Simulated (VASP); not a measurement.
## Ru: a series in biaxial strain in the (0001) plane

How do stress and energy of Ru follow biaxial strain in the (0001) plane?

Main program and level: VASP 6.6.1; r2SCAN; plane waves and PAW (Ru_pv), in the first sound run; inputs show where later runs differ.

### 1. Starting point

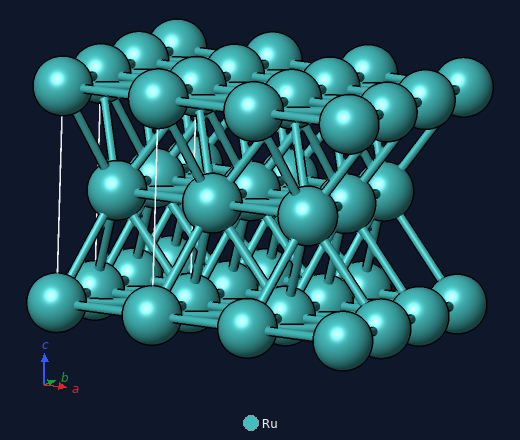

The starting structure, seen slightly off an axis (ruthenium teal). 3×3×1 cells are drawn. Some periodic images of atoms are drawn too.

### 2. Relax the crystal, r2SCAN

The series starts from the cell that this level prefers, so that zero strain is near zero stress.

Level: r2SCAN; plane waves and PAW (Ru_pv).

The input, INCAR:

```
SYSTEM = Ru
PREC = Accurate
ENCUT = 450
EDIFF = 1E-07
NELM = 120
ISMEAR = 1
SIGMA = 0.15
LREAL = .FALSE.
ALGO = Normal
METAGGA = R2SCAN
LASPH = .TRUE.
NBANDS = 20
LORBIT = 11
LWAVE = .FALSE.
LCHARG = .FALSE.
KPAR = 8
IBRION = 2
NSW = 40
ISIF = 3
EDIFFG = -0.005
POTIM = 0.4
```

The input, POSCAR:

```
Ru
1.0
    2.7000000000      0.0000000000      0.0000000000
   -1.3500000000      2.3382685902      0.0000000000
    0.0000000000      0.0000000000      4.2768000000
Ru
2
Direct
    0.0000000000      0.0000000000      0.0000000000
    0.3333333333      0.6666666667      0.5000000000
```

The input, KPOINTS:

```
Automatic mesh
0
Gamma
25 25 14
0 0 0
```

Potentials, in the order of the species: Ru_pv (PBE family, release 64).

Run with:

```console
mpirun -np 8 vasp_std
```

The program printed:

```text
[banner, memory and clock lines left out]
running    8 mpi-ranks, on    1 nodes
[...]
|                                                                             |
|           W    W    AA    RRRRR   N    N  II  N    N   GGGG   !!!           |
|           W    W   A  A   R    R  NN   N  II  NN   N  G    G  !!!           |
|           W    W  A    A  R    R  N N  N  II  N N  N  G       !!!           |
|           W WW W  AAAAAA  RRRRR   N  N N  II  N  N N  G  GGG   !            |
|           WW  WW  A    A  R   R   N   NN  II  N   NN  G    G                |
|           W    W  A    A  R    R  N    N  II  N    N   GGGG   !!!           |
|                                                                             |
|     For optimal performance we recommend to set                             |
|       NCORE = 2 up to number-of-cores-per-socket                            |
|     NCORE specifies how many cores store one orbital (NPAR=cpu/NCORE).      |
|     This setting can greatly improve the performance of VASP for DFT.       |
[...]
LDA part: xc-table for (None), standard interpolation
 POSCAR, INCAR and KPOINTS ok, starting setup
[...]
entering main loop
       N       E                     dE             d eps       ncg     rms          rms(c)
DAV:   1     0.234144551042E+03    0.23414E+03   -0.16030E+04 20824   0.141E+03
DAV:   2    -0.554799025884E+02   -0.28962E+03   -0.28151E+03 21460   0.447E+02
DAV:   3    -0.614223658490E+02   -0.59425E+01   -0.58911E+01 24124   0.721E+01
DAV:   4    -0.614758802113E+02   -0.53514E-01   -0.53323E-01 26632   0.647E+00
[...]
DAV:  13    -0.508552902849E+02   -0.14479E-06   -0.98071E-08 15484   0.235E-03    0.278E-04
DAV:  14    -0.508552904161E+02   -0.13117E-06   -0.26390E-09 11032   0.431E-04    0.850E-05
DAV:  15    -0.508552904410E+02   -0.24962E-07   -0.54658E-10 10640   0.203E-04
   1 F= -.50855290E+02 E0= -.50855390E+02  d E =-.508553E+02
[... from here on, the cycles between the ionic steps are left out ...]
   2 F= -.50854580E+02 E0= -.50854704E+02  d E =0.710829E-03
   3 F= -.50856026E+02 E0= -.50856133E+02  d E =-.735473E-03
   4 F= -.50856049E+02 E0= -.50856167E+02  d E =-.228713E-04
   5 F= -.50856144E+02 E0= -.50856256E+02  d E =-.117680E-03
[...]
reached required accuracy - stopping structural energy minimisation
```

Run time: 3.7 min. Hardware: 8 MPI ranks of AMD EPYC 9R45, shared host; peak memory 2.1 GiB; 24 min of CPU time.

The logs omit lines about the potential files and the build; timing stands in the text.

OUTCAR, selected parts (step 2):

```text
  Total        0.0024349      0.0024349      0.0030130      0.0000000      0.0000000      0.0000000
  in kB        0.1440137      0.1440137      0.1782065      0.0000000      0.0000000      0.0000000
  external PRESSURE =       0.1554113 kB  Pullay stress =       0.0000000 kB

 POSITION                                       TOTAL-FORCE (eV/Angst)
 -----------------------------------------------------------------------------------
      0.00000     -0.00000      4.26818         0.000000     -0.000000     -0.000000
     -0.00000      1.56296      2.13409        -0.000000      0.000000      0.000000
 -----------------------------------------------------------------------------------
    total drift:                                0.000000     -0.000000     -0.000000

  FREE ENERGIE OF THE ION-ELECTRON SYSTEM (eV)
  ---------------------------------------------------
  free  energy   TOTEN  =       -50.8561435939 eV

  energy  without entropy=      -50.8564818335  energy(sigma->0) =      -50.85625634

 reached required accuracy - stopping structural energy minimisation

[... 3 further parts left out ...]
[key lines of the parts left out:]
E-fermi :  12.7576
```

Read from the output:

```
energy(sigma→0) of the program : -50.8563 eV
stress, compression positive   : xx, yy, zz 0.01, 0.01, 0.02 GPa
volume                         : 27.089 Å³
ionic steps                    : 5
```

### 3. Strain along the normal, r2SCAN

One member in full: the plane is strained by -1.5 %, and the strain along the normal is moved by secant steps until the normal stress is under 0.012 GPa or five steps are spent; the atoms relax at each step.

This step took 4 runs, each at a new trial strain with the atoms of the one before; the last is shown.

Level: r2SCAN; plane waves and PAW (Ru_pv).

INCAR, as its differences from that of step 2:

```diff
@@ -15,7 +15,7 @@
 LCHARG = .FALSE.
-KPAR = 8
-IBRION = 2
-NSW = 40
-ISIF = 3
-EDIFFG = -0.005
-POTIM = 0.4
+KPAR = 2
+IBRION = 1
+NSW = 25
+ISIF = 2
+EDIFFG = -0.004
+POTIM = 0.3
```

The input, POSCAR:

```
Ru
1.0
    2.6665135490      0.0000000000      0.0000000000
   -1.3332567750      2.3092684730      0.0000000000
    0.0000000000      0.0000000000      4.3038596720
Ru
2
Direct
    0.0000000000      0.0000000000      0.0000000000
    0.3333333333      0.6666666667      0.5000000000
```

KPOINTS is that of step 2.

Run with:

```console
mpirun -np 2 vasp_std
```

The program printed:

```text
[banner, memory and clock lines left out]
running    2 mpi-ranks, on    1 nodes
[...]
[... a notice as in an earlier step ...]

 LDA part: xc-table for (None), standard interpolation
 POSCAR, INCAR and KPOINTS ok, starting setup
[...]
entering main loop
       N       E                     dE             d eps       ncg     rms          rms(c)
DAV:   1     0.234103281657E+03    0.23410E+03   -0.16058E+04 20808   0.141E+03
DAV:   2    -0.554207836248E+02   -0.28952E+03   -0.28138E+03 21496   0.448E+02
DAV:   3    -0.613481614973E+02   -0.59274E+01   -0.58671E+01 24148   0.720E+01
DAV:   4    -0.614013608799E+02   -0.53199E-01   -0.53018E-01 26608   0.645E+00
[...]
DAV:  11    -0.508271247298E+02   -0.43180E-06   -0.42094E-05 23004   0.661E-02    0.137E-03
DAV:  12    -0.508271254451E+02   -0.71529E-06   -0.20298E-07 21408   0.459E-03    0.121E-03
DAV:  13    -0.508271255104E+02   -0.65375E-07   -0.85844E-08 14156   0.209E-03
   1 F= -.50827126E+02 E0= -.50827282E+02  d E =-.508271E+02
 BRION: g(F)=  0.507E-47 g(S)=  0.000E+00
 reached required accuracy - stopping structural energy minimisation
```

Wall time 2.5 min (2 MPI ranks); peak memory 0.49 GiB.

From OUTCAR (step 3):

```text
  Total        1.9102701      1.9102701     -0.0000179     -0.0000000      0.0000000      0.0000000
  in kB      115.4859187    115.4859187     -0.0010794     -0.0000000      0.0000000      0.0000000
  external PRESSURE =      76.9902527 kB  Pullay stress =       0.0000000 kB

 POSITION                                       TOTAL-FORCE (eV/Angst)
 -----------------------------------------------------------------------------------
      0.00000      0.00000      0.00000         0.000000     -0.000000      0.000000
     -0.00000      1.53951      2.15193        -0.000000      0.000000      0.000000
 -----------------------------------------------------------------------------------
    total drift:                                0.000000     -0.000000     -0.000000

  FREE ENERGIE OF THE ION-ELECTRON SYSTEM (eV)
  ---------------------------------------------------
  free  energy   TOTEN  =       -50.8271255104 eV

  energy  without entropy=      -50.8275950348  energy(sigma->0) =      -50.82728202

[... 2 parts as in an earlier step ...]

[... 2 further parts left out ...]
[key lines of the parts left out:]
E-fermi :  13.1611
```

Read from the output:

```
energy(sigma→0) of the program : -50.8273 eV
stress, compression positive   : xx, yy, zz 11.55, 11.55, 0.00 GPa
ionic steps                    : 1
```

### 4. All members

The other members went through these steps as far as the tables show, with the same cutoff and, step by step, the same mesh; 30 runs are not shown. The session took 3.6 core hours (wall time by ranks) on a shared machine.

| in-plane strain (%) | strain along the normal (%) | in-plane stress, tension positive (GPa) | energy above the unstrained row (meV/atom) |
| --- | --- | --- | --- |
| -2.000 | 1.107 | -15.926 | 26.183 |
| -1.500 | 0.836 | -11.549 | 14.560 |
| -1.000 | 0.560 | -7.460 | 6.475 |
| -0.500 | 0.280 | -3.632 | 1.682 |
| 0 | 0.002 | -0.019 | 0.000 |
| 0.500 | -0.271 | ? | ? |
| 1.000 | -0.541 | 6.614 | 5.369 |
| 1.500 | -0.812 | 9.635 | 12.135 |
| 2.000 | -1.083 | 12.464 | 21.420 |

### 5. Stress from the known rows

Fitting a parabola to the 8 known rows (e: strain in %) gives stress = − 0.4322 e² + 7.078 e + 0.005165 in GPa; the residuals are 0.033 GPa r.m.s.

For the withheld row, e = 0.5, the fit gives 3.436 GPa.

### 6. Checking the prediction

The calculation gives 3.394 GPa, so the prediction is 0.042 GPa too high, within twice the residual of the fit.

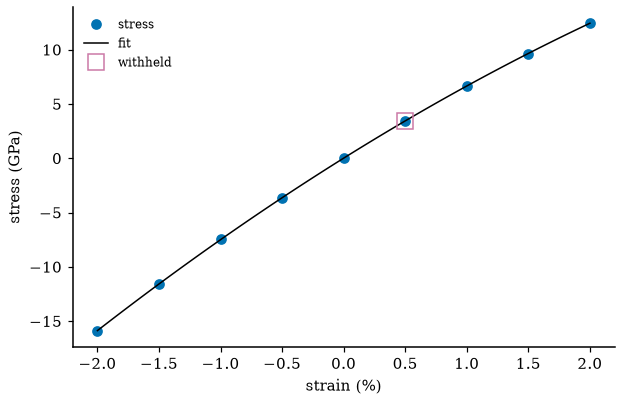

The rows, the fit and the withheld row.

Slopes at zero strain, from cubics through all rows: strain ratio -0.552, stress over strain 702 GPa. For (0001) the ratio is −2C₁₃/C₃₃.

### 7. Results

```
error of the predicted stress      : 0.042 GPa
ratio of normal to in-plane strain : -0.552
biaxial modulus                    : 702 GPa
```

**Reading.** As a check, the curvature of the energy gives 699 GPa for the same modulus (energy per volume = M × strain²), 0 % from the slope of the stress. The energy also has a linear term worth 0.20 GPa that the stress column lacks, a mark of the finite basis or of the smearing. These are static values: temperature and zero-point motion are left out. In a metal the slopes also depend on mesh and smearing, which were held through the series.

[Lines on the potential files, build, host, timing and source positions are cut from VASP's logs without a mark.]

[Logs are printed without paths, hosts, clocks, repeated set-up lines and the standing remarks that a program may print on its own settings, such as how far it seeks lower states.]

[Hosts, paths, dates, database ids (printed as entryN), source tags and the programs' standing remarks are cut or masked in the printed files.]

[In band tables of VASP the shares of atoms and orbitals are scaled to a sum of 1 inside the atoms' spheres.]
